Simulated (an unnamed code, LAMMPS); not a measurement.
# Liquid (K,Li)2CO3 at 1000 K (186 atoms): cost and accuracy of settings, part 2 of 4

One fixed geometry of liquid (K,Li)2CO3 at 1000 K (186 atoms) is solved on a ladder of settings. A setting counts as converged where the r.m.s. difference of forces stays under 1 % of the r.m.s. force.

unnamed code; Kohn-Sham DFT, PBE, PAW (set soft_2), plane waves.

The cell: 31 C, 93 O, 24 K and 38 Li. The starting topology of bonds comes from the classical model. Only the Γ point is sampled, in a cell whose shortest periodic width is 14 Å.

So far. Step 3 (Plane-wave single point): The r.m.s. force component of 2.3 eV/Å and the pressure of 4.2 GPa set the scale for the differences below.

## 4. Spin polarised

Spin is switched on, but no starting moments are typed.

Input file input.yaml:

```yaml
crystal:
  lattice:
    - [13.88403, 0.0, 0.0]
    - [0.0, 13.88403, 0.0]
    - [0.0, 0.0, 13.88403]
  atoms:
    [... the 186 atom lines of step 3 ...]
kpoints:
  mp_grid: { grid: [1, 1, 1] }
hamiltonian:
  xc: pbe
scf:
  occupations: { method: gaussian, width: 0.05 }
  lower_state_search: "off"
output:
  forces: true
  stress: true
  populations: true
  dos:
    method: { smearing: { sigma: 0.1 } }
    de: 0.1
    projected: { site_lists: { C: [C], K: [K], Li: [Li], O: [O] } }
  eigenvalues: true
magnetization:
  spin_polarized: true
```

Started as:

```
$ dft run input.yaml --threads 8 --pin off --max-ram 15872MiB --backend cpu --events-out ev --progress --plain --runs-dir out
```

Numbers of over 12 decimals in the logs are rounded to 6 here.

The log of the run:

```text
[...]
Crystal: 186 atoms, lattice volume = 2676.373 Å³
Basis set: ecut = 420 eV, 52299 PW (Γ), exchange–correlation on 192×192×192 points (8 copies of the dense FFT grid, shifted against one another)
Bands: 692, of which v1, the nominal top of the filled ones, is band 506 counted from 1 (505 counted from 0)
Symmetry: 1 space group operations
[...]
k-points: 1
[...]
SCF iter   1: F=—  HF=-105363.723185 eV  |F-HF|=—  |Δ(HF+E_count)|=         —  Δρ=3.74e-2 (↑3.74e-2 ↓3.74e-2)  dr2=1.80e2  dr2_m=0.00e0  M=0.000 μB ∫|m|=0.000 μB  β_m=0.30  ethr=3.10e-3  ⟨swp⟩=6.0  Hψ=3049  notcnv=0  defer=158
[...]
spin=Collinear: Resta preconditioning applied to the charge; magnetization (m = ρ↑ − ρ↓) channel mixes plain (no charge-response kernel on spin).
SCF iter   2: F=—  HF=-105326.385704 eV  |F-HF|=—  |Δ(HF+E_count)|=    3.73e1  Δρ=2.34e-2 (↑2.34e-2 ↓2.34e-2)  dr2=7.40e1  dr2_m=0.00e0  M=0.000 μB ∫|m|=0.000 μB  β_m=0.52  ethr=3.10e-3  ⟨swp⟩=2.0  Hψ=1249  notcnv=0  defer=177
SCF iter   3: F=—  HF=-105303.455533 eV  |F-HF|=—  |Δ(HF+E_count)|=    2.29e1  Δρ=6.81e-3 (↑6.81e-3 ↓6.81e-3)  dr2=7.51e0  dr2_m=0.00e0  M=0.000 μB ∫|m|=0.000 μB  β_m=0.59  ethr=3.10e-3  ⟨swp⟩=4.0  Hψ=1794  notcnv=0  defer=181
[...]
SCF iter  15: F=—  HF=-105302.303624 eV  |F-HF|=—  |Δ(HF+E_count)|=   3.35e-7  Δρ=1.11e-6 (↑1.11e-6 ↓1.11e-6)  dr2=1.24e-7  dr2_m=0.00e0  M=0.000 μB ∫|m|=0.000 μB  β_m=0.67  ethr=1.08e-10  ⟨swp⟩=2.0  Hψ=943  notcnv=0  defer=177
SCF iter  16: F=-105302.303624 eV  HF=-105302.303624 eV  |F-HF|=3.77e-9  |Δ(HF+E_count)|=   2.18e-9  Δρ=3.75e-7 (↑3.75e-7 ↓3.75e-7)  dr2=1.53e-8  dr2_m=0.00e0  M=0.000 μB ∫|m|=0.000 μB  ethr=9.88e-12  ⟨swp⟩=15.0  Hψ=3881  notcnv=0
SCF 1 converged in 16 iterations: F = -105302.303624 eV  dr2 = 1.53e-8
[...]
SCF converged after 16 iterations
Magnetization: 0.0000 μB (506.0000 up, 506.0000 down)
Absolute magnetization: 0.0000 μB (∫|ρ↑−ρ↓|)
[...]
Per-site moments (μB) at R_I (Å): [(0.0, 0.470755), (0.0, 0.503546), (0.0, 0.542189), (0.0, 0.470755), (0.0, 0.519837), (0.0, 0.525044), (0.0, 0.519837), (0.0, 0.572657), [...]
Free energy (F): -105302.303624 eV
[...]
Internal energy: -105302.303624 eV  (E = F + TS)
E sigma→0 (E₀):  -105302.303624 eV
Fermi energy:    3.854037 eV
[...]
Σ components = -105302.303624   (vs F -105302.303624, Δ=0.00e0)
--- Forces (eV/Å), atoms counted from 1 ---
  atom   1  C     -2.48388306     5.73716507    -5.11740365
  atom   2  O     -4.95597725    -4.11011540    -7.77541586
  atom   3  O     -0.71893314    -0.42189462    -0.38708226
  atom   4  O     10.15428072    -2.03283321    12.23603608
[...]
atom 186  Li    -0.07681925    -0.61630086     0.22851916
  max |Σ_I F_I| component: 1.09e-5 eV/Å
--- Stress (GPa, compression-positive) ---
        4.196930       0.204720       1.649802
        0.204720       4.192271      -0.780251
        1.649802      -0.780251       4.302068
  P = ⅓ Tr σ = 4.2304 GPa (42.304 kbar)
--- Band table (eV) ---
[...]
--- Löwdin populations: 186 sites ---
  site symbol       q [e]    m [muB]
     0      C      3.3253     0.0000
     1      O      6.6641     0.0000
     2      O      6.7085     0.0000
[...]
185     Li      2.2471     0.0000
  spilling = 0.009207 (of n_electrons = 1012.000000)
```

The job ended after 87 s (8 threads of Arm Neoverse V1, shared host; peak memory 7.3 GiB).

The program notes that spin was on with no starting moments.

Keys that differ from the reference: magnetization.spin_polarized = true and scf.lower_state_search = "off".

Forces differ from the reference by 0.007 meV/Å r.m.s., 3.0e-4 % of their size. It took 87 s and 16 cycles; the reference's time can't be set against it, since the two runs asked for unlike analyses. The run ended on the unpolarised solution; from a start without moments that doesn't show that none is preferred.

The run gave:

| Property | Result |
| --- | --- |
| free energy | -105302.3036 eV |
| free energy per atom | -566.1414 eV/atom |
| SCF cycles | 16 |
| pressure | 4.23 GPa |
| r.m.s. force component | 2.302 eV/Å |
| longest force | 16.03 eV/Å |
| Fermi energy | 3.854 eV |
| gap (highest filled to lowest empty level) | 1.542 eV |
| spilling of the projection | 0.009207 |

Length of the force by element and coordination:

| element | coordination | atoms | mean length of the force (eV/Å) | spread | least | most |
| --- | --- | --- | --- | --- | --- | --- |
| C | all | 31 | 4.73 | 1.98 | 1.21 | 8.82 |
| K | all | 24 | 0.580 | 0.281 | 0.239 | 1.32 |
| K | 5 | 4 | 0.647 | 0.407 | 0.258 | 1.32 |
| K | 6 | 10 | 0.526 | 0.232 | 0.239 | 0.934 |
| K | 7 | 6 | 0.587 | 0.287 | 0.305 | 1.15 |
| K | 8 | 3 | 0.659 | 0.211 | 0.400 | 0.917 |
| K | 9 | 1 | 0.574 | 0 | 0.574 | 0.574 |
| Li | all | 38 | 0.683 | 0.302 | 0.22 | 1.36 |
| Li | 3 | 6 | 0.796 | 0.253 | 0.358 | 1.17 |
| Li | 4 | 20 | 0.724 | 0.360 | 0.22 | 1.36 |
| Li | 5 | 11 | 0.540 | 0.121 | 0.347 | 0.698 |
| Li | 6 | 1 | 0.735 | 0 | 0.735 | 0.735 |
| O | all | 93 | 3.80 | 2.87 | 0.676 | 16.0 |
| O | 2 | 1 | 2.38 | 0 | 2.38 | 2.38 |
| O | 3 | 8 | 3.95 | 2.02 | 1.64 | 7.06 |
| O | 4 | 43 | 3.78 | 3.04 | 0.676 | 16.0 |
| O | 5 | 37 | 3.70 | 2.67 | 0.837 | 11.2 |
| O | 6 | 4 | 5.02 | 4.07 | 1.40 | 11.9 |

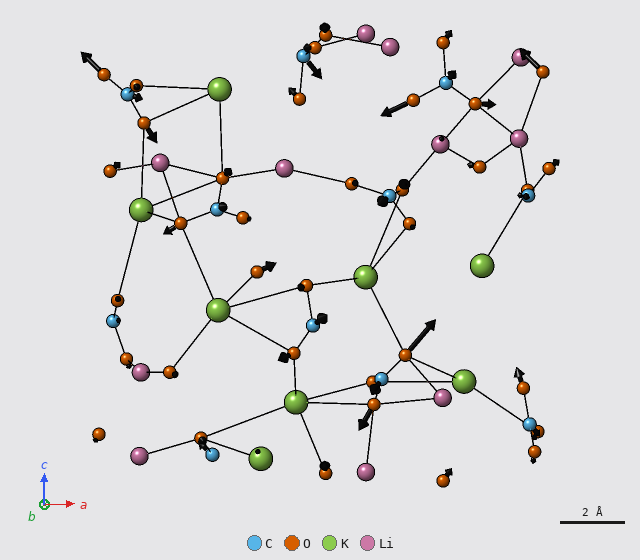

Forces as arrows; the longest in the cell is 16.0 eV/Å. Drawn is a slice 4 Å thick, seen along the normal of the ac plane. Bonds to atoms that aren't drawn are left out.

Löwdin charges by element and coordination (they lack the spilled electrons, 0.050 e an atom on average):

```csv
element,coordination,atoms,mean charge (e),spread,least,most
C,all,31,0.645,0.0212,0.596,0.685
K,all,24,0.848,0.0118,0.834,0.871
K,5,4,0.854,0.0031,0.848,0.857
K,6,10,0.853,0.0116,0.840,0.871
K,7,6,0.844,0.0122,0.834,0.870
K,8,3,0.836,0.0012,0.835,0.838
K,9,1,0.834,0,0.834,0.834
Li,all,38,0.776,0.0134,0.753,0.805
Li,3,6,0.794,0.0081,0.781,0.805
Li,4,20,0.772,0.0113,0.753,0.792
Li,5,11,0.774,0.0099,0.761,0.791
Li,6,1,0.754,0,0.754,0.754
O,all,93,-0.651,0.0437,-0.783,-0.561
O,2,1,-0.580,0,-0.580,-0.580
O,3,8,-0.636,0.0401,-0.706,-0.561
O,4,43,-0.644,0.0416,-0.735,-0.567
O,5,37,-0.659,0.0414,-0.783,-0.588
O,6,4,-0.689,0.0512,-0.755,-0.611
```

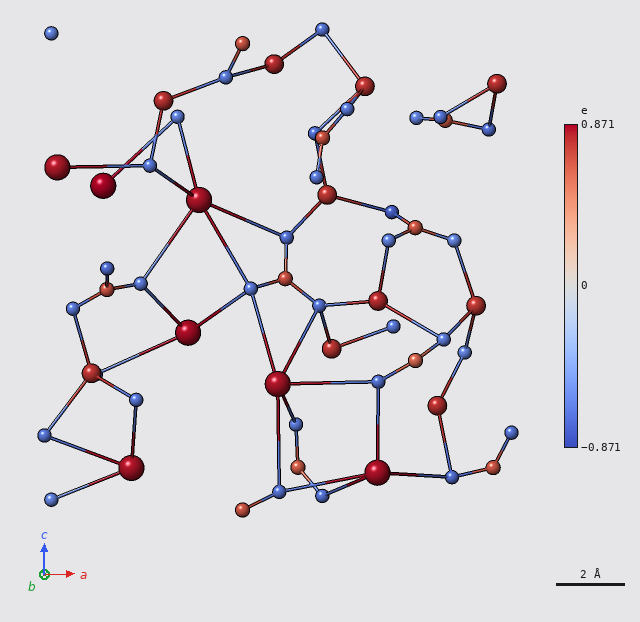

Atoms coloured by Löwdin charge. Drawn is a slice 4 Å thick, seen along the normal of the ac plane. Bonds to atoms that aren't drawn are left out.

States in the cell by windows of 1 eV, zero at the Fermi level; the larger projections on atomic orbitals stand beside the total:

```
from (eV)  to (eV)  total up  total down    O p   C p   O s
      -10       -9      18.6        18.6   20.8   0.8   9.8
       -9       -8      26.6        26.6   31.0   8.4   9.1
       -8       -7      64.3        64.3   82.4  26.8  15.0
       -7       -6      14.4        14.4   18.4   6.2   3.4
       -6       -5       0.0         0.0    0.0   0.0   0.0
       -5       -4      19.7        19.7   37.1   0.2   0.2
       -4       -3      69.5        69.5  133.0   0.5   0.4
       -3       -2      38.7        38.7   74.9   0.3   0.2
       -2       -1      23.9        23.9   46.8   0.0   0.1
       -1        0       3.2         3.2    6.2   0.0   0.0
        0        1       1.0         1.0    0.8   0.6   0.1
        1        2       1.1         1.1    0.3   0.2   0.3
        2        3      10.3        10.3    4.1   4.2   1.1
        3        4      22.5        22.5    9.6  10.7   1.6
        4        5      31.2        31.2    9.4   9.6   1.7
```

Between -26 and -10 eV lie 330 more states.

The stored curve holds about 888 of the 1012 electrons; the rest, give or take the few that broadening carries across the Fermi level, lie in deeper levels below its range.

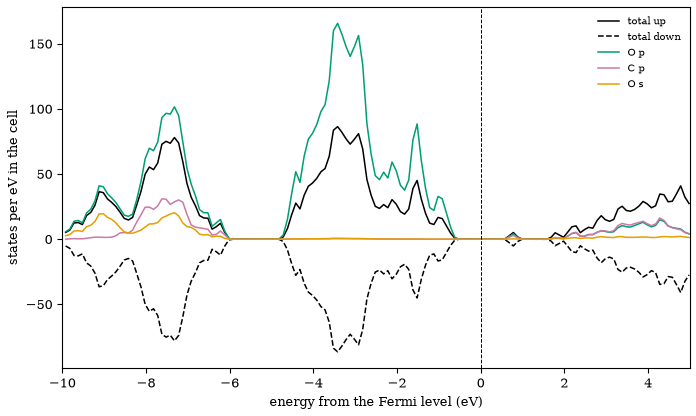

Total and projected density of states, with the broadening of the input. Down spins are drawn downwards.

The levels nearest the highest filled one (over half full), pooled over k-points and spins:

```
level less the highest filled one (eV)  occupation
                                -0.151           1
                                -0.151           1
                                -0.119           1
                                -0.119           1
                                     0           1
                                     0           1
                                  1.54           0
                                  1.54           0
                                  2.58           0
                                  2.58           0
                                  2.89           0
                                  2.89           0
```

## 5. Functional LDA

LDA has no gradient correction and tends to overbind.

This step: Kohn-Sham DFT, LDA, PAW (set soft_2), plane waves (unnamed code).

input.yaml, the sections that differ from step 4:

```yaml
hamiltonian:
  xc: lda
scf:
  occupations: { method: gaussian, width: 0.05 }
output:
  forces: true
  stress: true
  populations: intrinsic
  dos:
    method: { smearing: { sigma: 0.15 } }
    de: 0.1
    projected: { site_lists: { C: [C], K: [K], Li: [Li], O: [O] } }
  eigenvalues: true
# crystal, kpoints: as in step 4
# magnetization: removed
```

The log of the run:

```text
[...]
Crystal: 186 atoms, lattice volume = 2676.373 Å³
Basis set: ecut = 420 eV, 52299 PW (Γ)
Bands: 692, of which v1, the nominal top of the filled ones, is band 506 counted from 1 (505 counted from 0)
Symmetry: 1 space group operations
[...]
k-points: 1
[...]
SCF iter   1: F=—  HF=-102810.493703 eV  |F-HF|=—  |Δ(HF+E_count)|=         —  Δρ=1.07e-2  dr2=2.78e0  ethr=1.77e-3  ⟨swp⟩=6.0  Hψ=2975  notcnv=0  defer=89
[...]
SCF iter  11: F=—  HF=-102809.476512 eV  |F-HF|=—  |Δ(HF+E_count)|=   1.76e-7  Δρ=2.22e-6  dr2=1.20e-7  ethr=9.88e-12  ⟨swp⟩=14.0  Hψ=4031  notcnv=0
SCF iter  12: F=-102809.476512 eV  HF=-102809.476512 eV  |F-HF|=1.34e-9  |Δ(HF+E_count)|=   1.03e-8  Δρ=7.25e-7  dr2=1.42e-8  ethr=9.88e-12  ⟨swp⟩=4.0  Hψ=1895  notcnv=0
SCF 1 converged in 12 iterations: F = -102809.476512 eV  dr2 = 1.42e-8
[...]
SCF converged after 12 iterations
Free energy (F): -102809.476512 eV
[...]
Internal energy: -102809.476512 eV  (E = F + TS)
E sigma→0 (E₀):  -102809.476512 eV
Fermi energy:    3.419875 eV
[...]
Σ components = -102809.476512   (vs F -102809.476512, Δ=0.00e0)
--- Forces (eV/Å), atoms counted from 1 ---
  atom   1  C     -2.30258291     5.54031043    -5.04999744
  atom   2  O     -4.78438285    -3.53429687    -7.21594984
  atom   3  O     -0.69115545    -0.97912125    -0.40129863
  atom   4  O      9.47379001    -1.72786642    11.45423022
[...]
atom 186  Li    -0.17332696    -0.59492352     0.26982000
  max |Σ_I F_I| component: 1.11e-4 eV/Å
--- Stress (GPa, compression-positive) ---
       -0.680595       0.168650       1.506006
        0.168650      -1.001843      -0.612877
        1.506006      -0.612877      -0.568584
  P = ⅓ Tr σ = -0.7503 GPa (-7.503 kbar)
--- Band table (eV) ---
[...]
--- intrinsic populations: 186 sites ---
  site symbol       q [e]
     0      C      3.3885
     1      O      6.7486
     2      O      6.7846
[...]
185     Li      2.2620
  spilling = 0.000000 (of n_electrons = 1012.000000)
```

Run time: 58 s. Hardware: 8 threads; peak memory 4.3 GiB.

Forces differ from the reference by 309 meV/Å r.m.s., 13 % of their size; the pressure by -5.0 GPa and the gap by -0.11 eV.

## 6. Cutoff 250 eV

A lower cutoff means fewer plane waves; the question is what that does to the forces. It goes from 420 to 250 eV.

This step: Kohn-Sham DFT, PBE, PAW (set soft_2), plane waves (unnamed code).

input.yaml, the sections that differ from step 5:

```yaml
hamiltonian:
  xc: pbe
output:
  forces: true
  stress: true
  populations: true
  dos:
    method: { smearing: { sigma: 0.08 } }
    de: 0.1
    projected: { site_lists: { C: [C], K: [K], Li: [Li], O: [O] } }
  eigenvalues: true
basis:
  ecutwfc: "250 eV"
# crystal, kpoints, scf: as in step 5
```

The log of the run:

```text
Warning: basis.ecutwfc = 250 eV is below the records' recommended 420 eV, and the density's cutoff is lower with it unless basis.ecutrho_ratio is high enough to keep the records' density cutoff: compare with a run at a higher cutoff
[...]
Crystal: 186 atoms, lattice volume = 2676.373 Å³
Basis set: ecut = 250 eV, 23871 PW (Γ), exchange–correlation on 144×144×144 points (8 copies of the dense FFT grid, shifted against one another)
Bands: 692, of which v1, the nominal top of the filled ones, is band 506 counted from 1 (505 counted from 0)
Symmetry: 1 space group operations
[...]
k-points: 1
[...]
SCF iter   1: F=—  HF=-105100.207872 eV  |F-HF|=—  |Δ(HF+E_count)|=         —  Δρ=4.59e-2  dr2=1.71e1  ethr=1.77e-3  ⟨swp⟩=5.0  Hψ=2693  notcnv=0  defer=166
[...]
SCF iter  12: F=-105096.065033 eV  HF=-105096.065033 eV  |F-HF|=2.33e-9  |Δ(HF+E_count)|=   5.43e-8  Δρ=1.01e-6  dr2=2.59e-8  ethr=9.88e-12  ⟨swp⟩=15.0  Hψ=4240  notcnv=0
SCF 1 converged in 12 iterations: F = -105096.065033 eV  dr2 = 2.59e-8
[...]
SCF converged after 12 iterations
Free energy (F): -105096.065033 eV
[...]
Internal energy: -105096.065033 eV  (E = F + TS)
E sigma→0 (E₀):  -105096.065033 eV
Fermi energy:    3.867720 eV
[...]
--- Forces (eV/Å), atoms counted from 1 ---
  atom   1  C     -1.76191521     4.61952889    -4.39769590
  atom   2  O     -4.96344327    -3.93167466    -7.66020488
  atom   3  O     -0.71579820     0.09372286    -0.38153096
  atom   4  O      9.42315914    -1.42770958    11.47612429
  atom   5  C      0.78359297    -1.24870845     2.79115620
  atom   6  O      1.51320053     0.48875670     0.41054343
  atom   7  O     -2.24795571     0.13290870    -1.69385418
  atom   8  O     -0.25116823     0.97021457    -1.76074244
  atom   9  C     -0.31675130    -2.91876401    -0.55245938
  atom  10  O     -1.21031897    -0.56886365    -1.53309162
  atom  11  O      0.94240673     2.73925698     2.96683508
  atom  12  O      0.47891056     0.55383676    -0.55267350
  atom  13  C     -2.71623568     0.64958217     0.52036294
  atom  14  O      0.10788065     0.47232355     0.13512704
[...]
atom 185  Li    -0.00481157     0.30984010     0.05530187
  atom 186  Li    -0.11156840    -0.58788002     0.18464211
  max |Σ_I F_I| component: 8.33e-4 eV/Å
--- Stress (GPa, compression-positive) ---
        4.473102       0.269972       1.552617
        0.269973       4.575368      -0.710608
        1.552617      -0.710607       4.691618
  P = ⅓ Tr σ = 4.5800 GPa (45.800 kbar)
--- Band table (eV) ---
[...]
--- Löwdin populations: 186 sites ---
  site symbol       q [e]
     0      C      3.2894
     1      O      6.6897
     2      O      6.7321
[...]
185     Li      2.2396
  spilling = 0.008500 (of n_electrons = 1012.000000)
```

Run time: 34 s. Hardware: 8 threads; peak memory 2.4 GiB; 4.4 min of CPU time.

The program notes that the cutoff lies under the one recommended for these potentials.

Forces differ from the reference by 282 meV/Å r.m.s., 12 % of their size, far over a tolerance of 1 %; the energy by +1109 meV/atom, the pressure by +0.35 GPa and the gap by +0.017 eV. The setting is coarser than the default on purpose.

(Continued in part 3 of 4.)

[Logs are printed without paths, hosts, clocks, repeated set-up lines and the standing remarks that a program may print on its own settings, such as how far it seeks lower states.]

[Hosts, paths, dates, database ids (printed as entryN), source tags and the programs' standing remarks are cut or masked in the printed files.]
